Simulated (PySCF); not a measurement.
C6H11BSi (SMILES C#CB/C=C/CC[SiH3])

```xyz
19

C    -4.9384    0.7886   -1.4202
C    -4.0430    0.3529   -0.7396
B    -2.9238   -0.1844    0.1114
C    -1.4842   -0.2028   -0.4395
C    -0.4286   -0.6267    0.2657
C     0.9846   -0.6438   -0.2104
C     1.8504    0.3065    0.6257
Si    3.6763    0.2903    0.0928
H    -5.7208    1.1680   -2.0129
H    -3.1585   -0.5833    1.1895
H    -1.2907    0.1387   -1.4526
H    -0.5690   -0.9668    1.2855
H     1.0320   -0.3568   -1.2631
H     1.3820   -1.6593   -0.1169
H     1.4423    1.3160    0.5419
H     1.7682    0.0279    1.6787
H     4.2188   -1.0546    0.2996
H     4.4204    1.2594    0.8982
H     3.7721    0.6396   -1.3261
```

Geometry: GFN2-xTB.

Computed with PySCF 2.14.0, PBE0/pcSseg-1, SCF density, gas phase, non-relativistic.

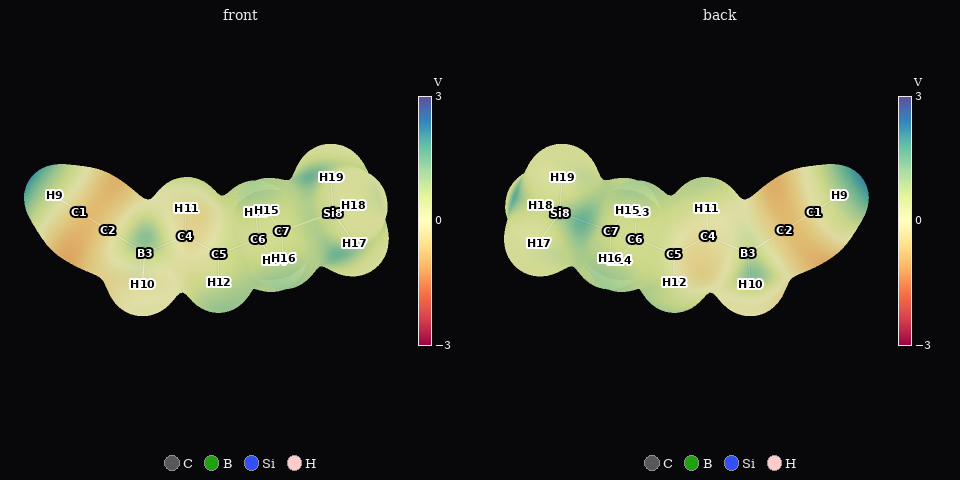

Figure 1. The electrostatic potential painted on the density surface at 0.004 e/bohr³, seen from the front and from behind; the colour scale runs from red (negative) to blue (positive).

**Describe the electrostatic potential map.**

The most negative region (about −1.0 V) lies over C1 and C2, the most positive (about +2.1 V) over H9.

**What dipole moment does the calculation give?**

Its dipole moment is 1.04 D.

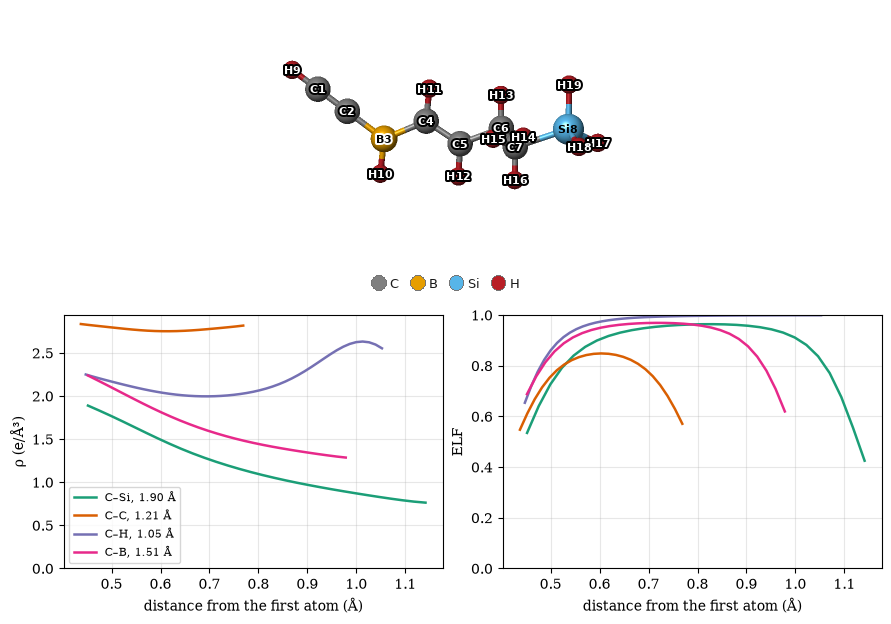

Figure 2. Electron density and electron localisation function along straight lines between neighbouring atoms. The curves leave out the atomic cores. The structure is drawn too.

**What can be read from the curves?**

C–Si (1.90 Å): ρ at the midpoint is about 0.92 e/Å³; the ELF peaks at about 0.95 between the atoms (a shared electron pair).
C–C (1.21 Å): the density is about 2.8 e/Å³ at the midpoint; the ELF peaks at about 0.85 between the atoms (a short, multiple covalent bond).
C–H (1.05 Å): the density is about 2.1 e/Å³ at the midpoint; the ELF climbs to about 1 towards the hydrogen, as it does in any bond to H: an ordinary covalent bond to hydrogen.
C–B (1.51 Å): the density is about 1.5 e/Å³ at the midpoint; the ELF peaks at about 0.95 between the atoms, as expected for a covalent bond.

The PBE0/pcSseg-1 NMR shielding run behind this (19 atoms in its input) needed 66 s of wall time on one thread of Arm Neoverse N1, with a peak memory of 0.87 GiB. The host was shared with other jobs.
